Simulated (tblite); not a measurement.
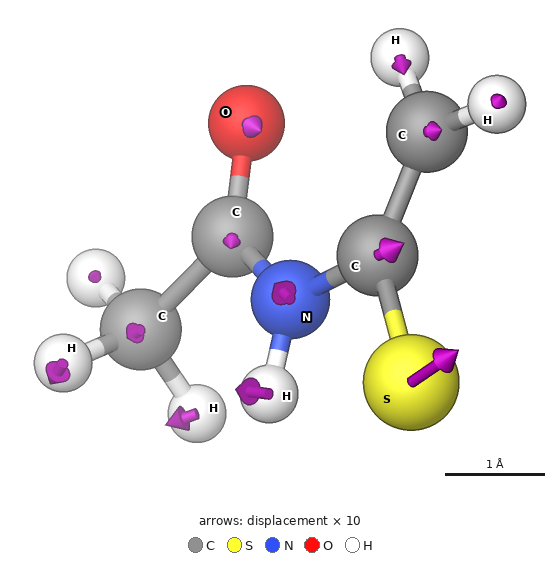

A relaxation of C$_{4}$H$_{6}$NOS (charge −1). The starting structure is drawn; purple arrows show the displacements, magnified 10 times. The two geometries are superimposed by the best rigid fit.

Style: ball-and-stick. Shown from a free direction.

These are results of GFN2-xTB geometry optimisation, gas phase (tblite 0.8.0), not measurements. 

Describe the change and its energy.

Answer. Over 23 geometry steps the energy falls by 0.160 eV. The largest move after the best rigid fit is that of the S atom, 0.074 Å. Largest moves by element: S 0.074 Å, H 0.055 Å, N 0.039 Å, C 0.038 Å, O 0.029 Å. Near-neighbour distances that change, for instance: C–N 1.360 → 1.425 Å, C–N 1.391 → 1.338 Å, C–C 1.515 → 1.535 Å, C–C 1.354 → 1.339 Å. Among the angles between lasting bonds that change: S–C–N 108.0° → 110.3°. The run took 0.27 s on 1 thread of Intel(R) Xeon(R) Processor @ 2.70GHz, on a shared host.
